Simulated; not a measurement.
C3HS (doublet)

```tsv
atom	x (Å)	y (Å)	z (Å)
C	-0.2470	0.0790	-0.1292
C	-0.2342	-0.8238	0.8167
C	-0.3890	0.9410	-1.0118
S	-0.1385	-1.9079	1.9395
H	-0.0873	1.6226	-1.7757
```

Geometry: B3LYP-D3(BJ)/6-311G**.

Theory: isolated molecule in a Gaussian basis; Kohn-Sham density functional theory, functional PBE0.

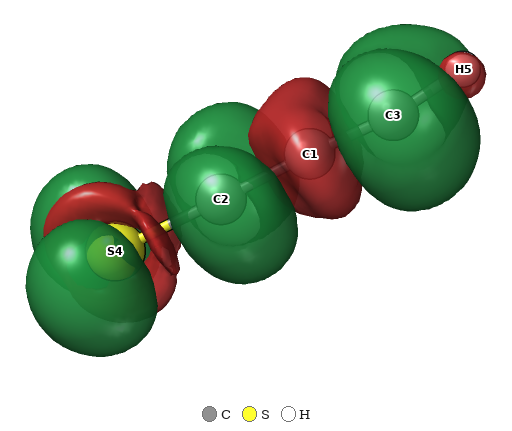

Figure 1. Isosurfaces of the spin density (α minus β) at +0.015 (green) and −0.015 e/Å³ (red), seen at an oblique angle.

**Describe the spin distribution.**

The unpaired spin (1 electron) lies mostly on C3 (about 0.4), C2 (about 0.3) and S4 (about 0.3), in electrons by Hirshfeld's partition.

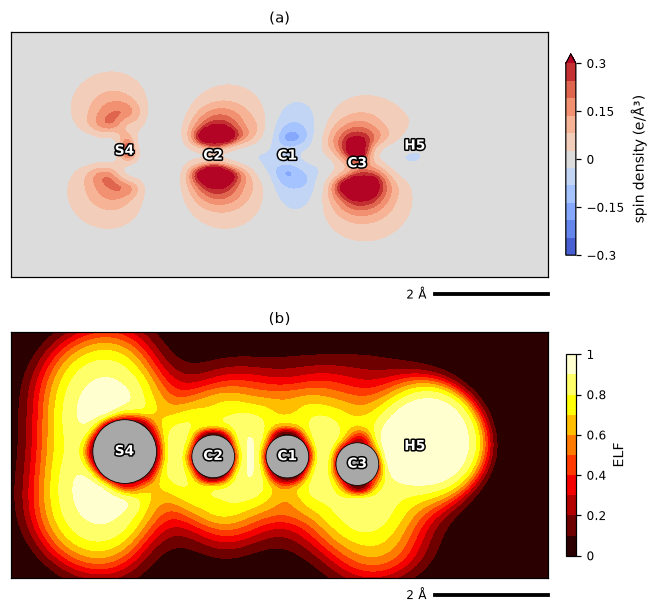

Figure 2. (a) spin density; (b) electron localisation function on the molecular plane. Grey discs cover the atomic cores in the ELF map.

**What does the map show?**

The section cuts through C, S and H sites. C–C (1.24 Å): the ELF peaks at about 0.85 between the atoms: a short, multiple covalent bond. C–S (1.56 Å): the ELF peaks at about 0.90 between the atoms; a covalent bond. C–H (1.07 Å): the ELF climbs to about 1 towards the hydrogen, as it does in any bond to H: a covalent bond by its length. C–C (1.31 Å): the ELF peaks at about 0.90 between the atoms: a short, multiple covalent bond. The ELF also peaks beside S4, away from the bonds: non-bonding electrons, paired or unpaired.

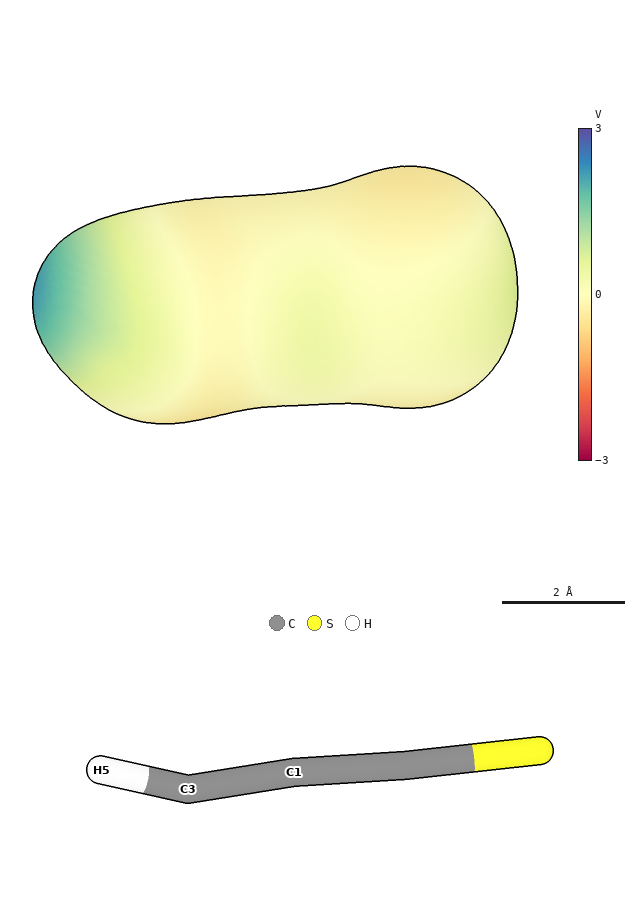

Figure 3. The molecular electrostatic potential painted on the density surface at 0.002 e/bohr³, seen at a tilt; red is negative and blue positive. The bare structure is drawn below in the same view.

**Describe the electrostatic potential map.**

The most negative region (about −0.6 V) lies over C1 and C3, the most positive (about +2.1 V) over H5.

**What dipole moment does the calculation give?**

Its dipole moment is 1.33 D.

The run behind this (5 atoms in its input) took 46 s of wall time on one thread of Intel Xeon at 2.5 GHz (Skylake/Cascade Lake). Command: `dft run input.yaml --threads 1 --pin off --max-ram 2610MiB --events-out events.jsonl --progress --plain --runs-dir runs`. The host was shared with other jobs. The program was a development build.
